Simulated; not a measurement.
## Run report: C4H4O2, geometry relaxation

- system: C4H4O2 (diketene), SMILES C=C1CC(=O)O1
- method: HF/3-21G, RHF

The geometry comes from this level: PBE0-D4/def2-TZVP. Figures and captions count atoms from 1; the log counts them from 0 in places.

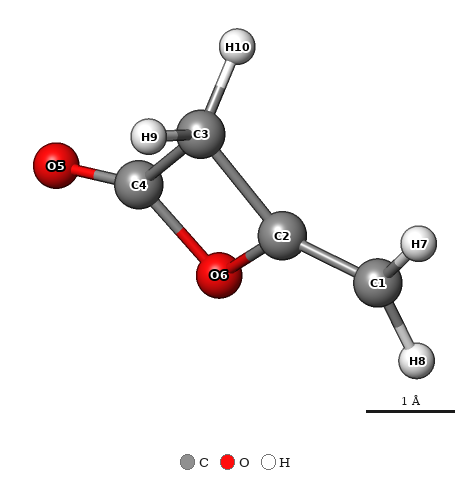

**Figure 1.** The starting structure (ball-and-stick view, seen at a tilt; atoms are numbered from 1 in the order of the input).

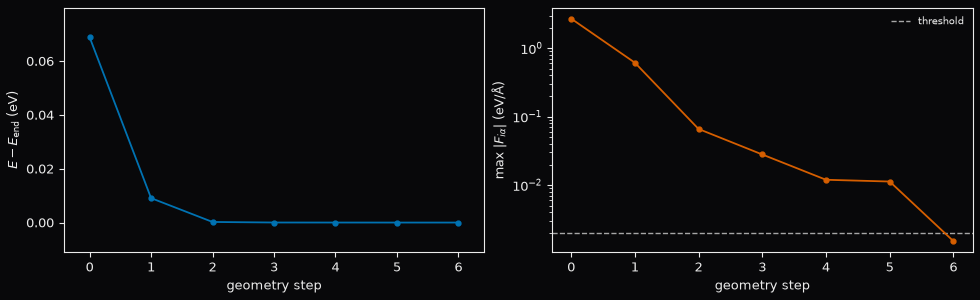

**Figure 2.** Progress of the relaxation, step by step (the first geometry is step 0 here and step 1 in the log).

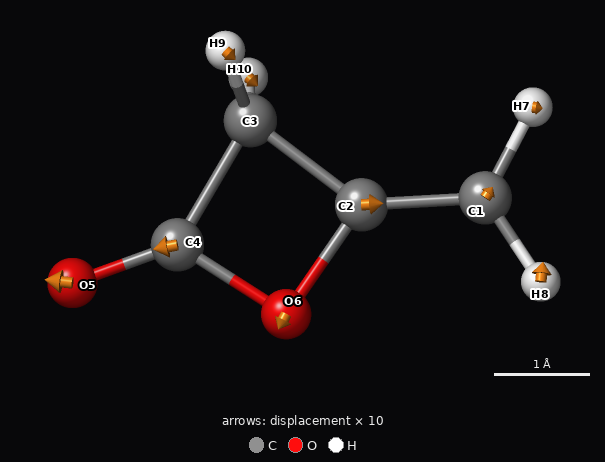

**Figure 3.** The starting structure with the displacements as orange arrows, magnified 10 times (ball-and-stick view, seen at a tilt). The two geometries are laid on each other by the best rigid fit. Over 6 geometry steps the energy falls by 0.069 eV. The largest force component goes from 2.7 to 0.0015 eV/Å. The largest move after the best rigid fit is that of O5, 0.030 Å. By element the largest moves are O 0.030 Å, C 0.026 Å, H 0.022 Å. Among the contacts that change: C2–O6 1.400 → 1.433 Å, C4–O6 1.385 → 1.406 Å, C2–C3 1.499 → 1.520 Å, C3–C4 1.519 → 1.540 Å. (Atoms are counted from 1 in the order of the input.)

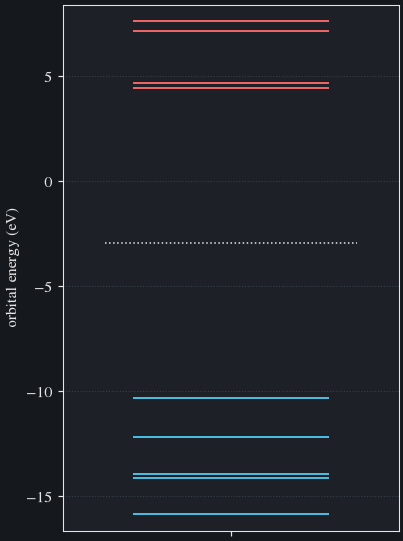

**Figure 4.** Orbital energies near the frontier; the dotted line parts filled from empty levels, and levels within 0.02 eV of each other stand side by side. Highest filled −10.32 eV, lowest empty 4.43 eV, 14.75 eV apart.

The input that produced these results follows, with the program's output.

Input
```yaml
crystal:
  periodic: [false, false, false]
  atoms:
    - {symbol: C, position_ang: [-0.423440, -1.698760, 0.331040]}
    - {symbol: C, position_ang: [-0.251690, -0.429010, 0.037440]}
    - {symbol: C, position_ang: [0.810580, 0.627660, 0.086270]}
    - {symbol: C, position_ang: [-0.293510, 1.489720, -0.502350]}
    - {symbol: O, position_ang: [-0.471460, 2.597690, -0.863070]}
    - {symbol: O, position_ang: [-1.202150, 0.444380, -0.505290]}
    - {symbol: H, position_ang: [0.393710, -2.270090, 0.748410]}
    - {symbol: H, position_ang: [-1.373830, -2.186920, 0.161940]}
    - {symbol: H, position_ang: [1.143130, 0.938730, 1.076680]}
    - {symbol: H, position_ang: [1.668670, 0.486610, -0.571060]}
basis:
  gaussian: {orbitals: 3-21G.json}
hamiltonian: {xc: hf}
relax: {f_tol: 0.002}
output: {orbitals: {seedname: orbitals}}
```

Run as:
```bash
dft run molecule.yaml --threads 1 --pin off --max-ram 3480MiB --events-out events.jsonl --progress --plain --runs-dir runs
```

Output
```
The last accepted step is kept in runs//last_step.txt (removed where the run ends without a failure and the disk answers)
Functional definition: HF
  name "HF"
  exchange = exact_x
  correlation = 0
824 factors; integrals over basis functions are off by at most 5.9e-4 eV
mean field evaluation 1: about -8207.2667 eV, gradient 4.2e1 eV
mean field evaluation 2: about -8207.5949 eV, gradient 4.2e1 eV
mean field evaluation 4: about -8211.6802 eV, gradient 4.1e0 eV
mean field evaluation 8: about -8211.7593 eV, gradient 6.0e-1 eV
mean field -8211.76256209 eV, -301.7767080243 hartree, gradient 4.4e-5 eV, S^2 0.000000; 0 other end points of the search recorded, 0 dependent functions left out
the calculation of the forces begins
reference -8211.76256209 eV, -301.7767080243 hartree; 22, 22 occupied and 40, 40 virtual orbitals, 824 factors
relax step   1: F+E_penalty+E_count = -8211.76256209 eV  Δ(F+E_penalty+E_count) = +0.000e0 eV  max|allowed force component| = 2.710e0 eV/Å  Δτ_max = 0.0000 Å  (42 SCF iters, accepted)
these checks for a lower state are left out or cut short: starts, cluster_reference, orbital_swaps, neighbouring_geometries, increment
824 factors; integrals over basis functions are off by at most 6.0e-4 eV
mean field evaluation 16: about -8211.4009 eV, gradient 1.7e-2 eV
mean field -8211.82238373 eV, -301.7789064290 hartree, gradient 9.3e-6 eV, S^2 0.000000; 0 other end points of the search recorded, 0 dependent functions left out
the calculation of the forces begins
reference -8211.82238373 eV, -301.7789064290 hartree; 22, 22 occupied and 40, 40 virtual orbitals, 824 factors
relax step   2: F+E_penalty+E_count = -8211.82238373 eV  Δ(F+E_penalty+E_count) = -5.982e-2 eV  max|allowed force component| = 6.156e-1 eV/Å  Δτ_max = 0.0237 Å  (40 SCF iters, accepted)
these checks for a lower state are left out or cut short: starts, cluster_reference, orbital_swaps, neighbouring_geometries, increment
824 factors; integrals over basis functions are off by at most 6.0e-4 eV
mean field evaluation 32: about -8211.8312 eV, gradient 9.5e-6 eV
mean field -8211.83124579 eV, -301.7792321035 hartree, gradient 9.5e-6 eV, S^2 0.000000; 0 other end points of the search recorded, 0 dependent functions left out
the calculation of the forces begins
reference -8211.83124579 eV, -301.7792321035 hartree; 22, 22 occupied and 40, 40 virtual orbitals, 824 factors
relax step   3: F+E_penalty+E_count = -8211.83124579 eV  Δ(F+E_penalty+E_count) = -8.862e-3 eV  max|allowed force component| = 6.612e-2 eV/Å  Δτ_max = 0.0124 Å  (40 SCF iters, accepted)
these checks for a lower state are left out or cut short: starts, cluster_reference, orbital_swaps, neighbouring_geometries, increment
824 factors; integrals over basis functions are off by at most 6.0e-4 eV
mean field -8211.83144480 eV, -301.7792394171 hartree, gradient 9.5e-6 eV, S^2 0.000000; 0 other end points of the search recorded, 0 dependent functions left out
the calculation of the forces begins
reference -8211.83144480 eV, -301.7792394171 hartree; 22, 22 occupied and 40, 40 virtual orbitals, 824 factors
relax step   4: F+E_penalty+E_count = -8211.83144480 eV  Δ(F+E_penalty+E_count) = -1.990e-4 eV  max|allowed force component| = 2.803e-2 eV/Å  Δτ_max = 0.0023 Å  (40 SCF iters, accepted)
these checks for a lower state are left out or cut short: starts, cluster_reference, orbital_swaps, neighbouring_geometries, increment
824 factors; integrals over basis functions are off by at most 6.0e-4 eV
mean field -8211.83145653 eV, -301.7792398484 hartree, gradient 9.5e-6 eV, S^2 0.000000; 0 other end points of the search recorded, 0 dependent functions left out
the calculation of the forces begins
reference -8211.83145653 eV, -301.7792398484 hartree; 22, 22 occupied and 40, 40 virtual orbitals, 824 factors
relax step   5: F+E_penalty+E_count = -8211.83145653 eV  Δ(F+E_penalty+E_count) = -1.173e-5 eV  max|allowed force component| = 1.197e-2 eV/Å  Δτ_max = 0.0012 Å  (41 SCF iters, accepted)
these checks for a lower state are left out or cut short: starts, cluster_reference, orbital_swaps, neighbouring_geometries, increment
824 factors; integrals over basis functions are off by at most 6.0e-4 eV
mean field -8211.83146357 eV, -301.7792401070 hartree, gradient 9.5e-6 eV, S^2 0.000000; 0 other end points of the search recorded, 0 dependent functions left out
the calculation of the forces begins
reference -8211.83146357 eV, -301.7792401070 hartree; 22, 22 occupied and 40, 40 virtual orbitals, 824 factors
relax step   6: F+E_penalty+E_count = -8211.83146357 eV  Δ(F+E_penalty+E_count) = -7.037e-6 eV  max|allowed force component| = 1.128e-2 eV/Å  Δτ_max = 0.0010 Å  (41 SCF iters, accepted)
these checks for a lower state are left out or cut short: starts, cluster_reference, orbital_swaps, neighbouring_geometries, increment
824 factors; integrals over basis functions are off by at most 6.0e-4 eV
mean field evaluation 64: about -8211.8315 eV, gradient 1.0e-2 eV
mean field -8211.83146566 eV, -301.7792401838 hartree, gradient 9.5e-6 eV, S^2 0.000000; 0 other end points of the search recorded, 0 dependent functions left out
the calculation of the forces begins
reference -8211.83146566 eV, -301.7792401838 hartree; 22, 22 occupied and 40, 40 virtual orbitals, 824 factors
relax step   7: F+E_penalty+E_count = -8211.83146566 eV  Δ(F+E_penalty+E_count) = -2.090e-6 eV  max|allowed force component| = 1.520e-3 eV/Å  Δτ_max = 0.0003 Å  (41 SCF iters, accepted)
824 factors; integrals over basis functions are off by at most 6.0e-4 eV
mean field -8211.83146566 eV, -301.7792401838 hartree, gradient 9.5e-6 eV, S^2 0.000000; 1 other end points of the search recorded, 0 dependent functions left out
the calculation of the forces begins
reference -8211.83146566 eV, -301.7792401838 hartree; 22, 22 occupied and 40, 40 virtual orbitals, 824 factors
Total energy: -8211.83146566 eV, -301.7792401838 hartree
Atom 0 at    -0.413882    -1.707436     0.336506 Å, force     0.000341    -0.000052    -0.000220 eV/Å
Atom 1 at    -0.254558    -0.451580     0.042735 Å, force     0.001239    -0.000357     0.000632 eV/Å
Atom 2 at     0.814315     0.628080     0.087366 Å, force    -0.000064     0.000542    -0.000267 eV/Å
Atom 3 at    -0.293512     1.515234    -0.509353 Å, force    -0.001520     0.001079    -0.000520 eV/Å
Atom 4 at    -0.462619     2.626182    -0.868107 Å, force     0.000631    -0.001307     0.000494 eV/Å
Atom 5 at    -1.216053     0.454012    -0.512349 Å, force     0.000151     0.000369    -0.000164 eV/Å
Atom 6 at     0.390408    -2.280257     0.750125 Å, force    -0.000704    -0.000515     0.000027 eV/Å
Atom 7 at    -1.354052    -2.191139     0.169364 Å, force    -0.000028     0.000234     0.000061 eV/Å
Atom 8 at     1.132693     0.929124     1.074331 Å, force    -0.000002    -0.000007    -0.000204 eV/Å
Atom 9 at     1.657271     0.477790    -0.570606 Å, force    -0.000045     0.000014     0.000161 eV/Å
Dipole moment:     0.628529    -0.561072     0.354367 e Å
```

Trajectory as extended XYZ (Å, eV, eV/Å), 7 frames, from step=1 to step=7
```
10
Properties=species:S:1:pos:R:3:forces:R:3 step=1 energy=-8211.76256
C    -0.4234   -1.6988    0.3310    0.2952   0.5410  -0.0539
C    -0.2517   -0.4290    0.0374   -0.0705  -2.7102   0.7209
C     0.8106    0.6277    0.0863    0.9941   0.2212   0.2561
C    -0.2935    1.4897   -0.5023    0.0430   1.2421  -0.3271
O    -0.4715    2.5977   -0.8631    0.0264   0.2862  -0.0702
O    -1.2022    0.4444   -0.5053   -0.8159   0.1778  -0.3090
H     0.3937   -2.2701    0.7484   -0.3432   0.1409  -0.1482
H    -1.3738   -2.1869    0.1619    0.3988   0.2384   0.0616
H     1.1431    0.9387    1.0767   -0.1908  -0.1315  -0.2939
H     1.6687    0.4866   -0.5711   -0.3372  -0.0059   0.1637
10
Properties=species:S:1:pos:R:3:forces:R:3 step=2 energy=-8211.82238
C    -0.4167   -1.7049    0.3349    0.1080   0.0963   0.0073
C    -0.2533   -0.4467    0.0418    0.0328  -0.6152   0.1793
C     0.8083    0.6272    0.0857    0.5932   0.0847   0.1660
C    -0.2927    1.5093   -0.5075    0.0184   0.4046  -0.1052
O    -0.4664    2.6204   -0.8677    0.0256  -0.0701   0.0274
O    -1.2041    0.4507   -0.5076   -0.6156   0.0718  -0.2160
H     0.3920   -2.2754    0.7493   -0.0919   0.0136  -0.0328
H    -1.3588   -2.1884    0.1671    0.0730   0.0356   0.0138
H     1.1341    0.9291    1.0727   -0.0580  -0.0224  -0.0627
H     1.6576    0.4787   -0.5687   -0.0855   0.0011   0.0229
10
Properties=species:S:1:pos:R:3:forces:R:3 step=3 energy=-8211.83125
C    -0.4145   -1.7068    0.3360    0.0115  -0.0073   0.0080
C    -0.2556   -0.4515    0.0423    0.0449   0.0139   0.0103
C     0.8137    0.6277    0.0873    0.0299  -0.0039   0.0103
C    -0.2942    1.5144   -0.5093    0.0270   0.0036   0.0080
O    -0.4639    2.6248   -0.8681   -0.0027   0.0379  -0.0114
O    -1.2153    0.4536   -0.5120   -0.0661   0.0004  -0.0214
H     0.3905   -2.2776    0.7495    0.0115  -0.0233   0.0092
H    -1.3539   -2.1901    0.1693   -0.0285  -0.0223  -0.0039
H     1.1348    0.9280    1.0733   -0.0207   0.0064   0.0171
H     1.6583    0.4777   -0.5682   -0.0068  -0.0054  -0.0262
10
Properties=species:S:1:pos:R:3:forces:R:3 step=4 energy=-8211.83144
C    -0.4142   -1.7077    0.3368    0.0027   0.0230  -0.0114
C    -0.2551   -0.4517    0.0428    0.0101  -0.0037   0.0046
C     0.8141    0.6280    0.0873    0.0028   0.0014   0.0020
C    -0.2936    1.5155   -0.5094   -0.0004   0.0179  -0.0064
O    -0.4627    2.6267   -0.8684    0.0051  -0.0280   0.0097
O    -1.2161    0.4543   -0.5124   -0.0065  -0.0024  -0.0006
H     0.3907   -2.2799    0.7500   -0.0005  -0.0042   0.0031
H    -1.3540   -2.1918    0.1693   -0.0028  -0.0024   0.0021
H     1.1334    0.9289    1.0741   -0.0064   0.0004   0.0029
H     1.6576    0.4777   -0.5700   -0.0040  -0.0020  -0.0059
10
Properties=species:S:1:pos:R:3:forces:R:3 step=5 energy=-8211.83146
C    -0.4137   -1.7077    0.3358   -0.0048   0.0060   0.0099
C    -0.2546   -0.4517    0.0423    0.0021   0.0026  -0.0004
C     0.8143    0.6280    0.0873    0.0001   0.0000  -0.0036
C    -0.2935    1.5154   -0.5094   -0.0010  -0.0120   0.0067
O    -0.4625    2.6263   -0.8679   -0.0004   0.0092  -0.0036
O    -1.2162    0.4542   -0.5125    0.0033  -0.0031  -0.0003
H     0.3905   -2.2800    0.7505   -0.0012  -0.0017  -0.0046
H    -1.3542   -2.1912    0.1700    0.0040  -0.0003  -0.0038
H     1.1326    0.9289    1.0744   -0.0012  -0.0006  -0.0011
H     1.6574    0.4779   -0.5706   -0.0009  -0.0001   0.0009
10
Properties=species:S:1:pos:R:3:forces:R:3 step=6 energy=-8211.83146
C    -0.4139   -1.7073    0.3367    0.0005  -0.0055  -0.0027
C    -0.2546   -0.4515    0.0428    0.0009   0.0024  -0.0008
C     0.8143    0.6280    0.0874   -0.0015   0.0010   0.0012
C    -0.2935    1.5152   -0.5093    0.0002  -0.0104   0.0007
O    -0.4625    2.6261   -0.8681   -0.0012   0.0113  -0.0029
O    -1.2161    0.4540   -0.5124    0.0018  -0.0003   0.0018
H     0.3905   -2.2802    0.7500   -0.0022   0.0002   0.0009
H    -1.3540   -2.1912    0.1692    0.0010   0.0013   0.0017
H     1.1326    0.9291    1.0744    0.0009  -0.0004  -0.0011
H     1.6572    0.4777   -0.5707   -0.0004   0.0004   0.0011
10
Properties=species:S:1:pos:R:3:forces:R:3 step=7 energy=-8211.83147
C    -0.4139   -1.7074    0.3365    0.0003  -0.0001  -0.0002
C    -0.2546   -0.4516    0.0427    0.0012  -0.0004   0.0006
C     0.8143    0.6281    0.0874   -0.0001   0.0005  -0.0003
C    -0.2935    1.5152   -0.5094   -0.0015   0.0011  -0.0005
O    -0.4626    2.6262   -0.8681    0.0006  -0.0013   0.0005
O    -1.2161    0.4540   -0.5123    0.0002   0.0004  -0.0002
H     0.3904   -2.2803    0.7501   -0.0007  -0.0005   0.0000
H    -1.3541   -2.1911    0.1694    0.0000   0.0002   0.0001
H     1.1327    0.9291    1.0743    0.0000   0.0000  -0.0002
H     1.6573    0.4778   -0.5706    0.0000   0.0000   0.0002
```

Key numbers

| quantity | value |
| --- | --- |
| outcome | converged |
| total energy | −301.779240 hartree |
| basis functions | 62 |
| largest force | 0.002 eV/Å |
| SCF solution under orbital rotations | stable |
| HOMO | −10.32 eV |
| LUMO | 4.43 eV |
| dipole moment | 4.39 D |
| hardware | 1 thread of Arm Neoverse V2, 24 GiB of memory available, shared host |
| wall time | 6 s |
| peak memory | 0.12 GiB |
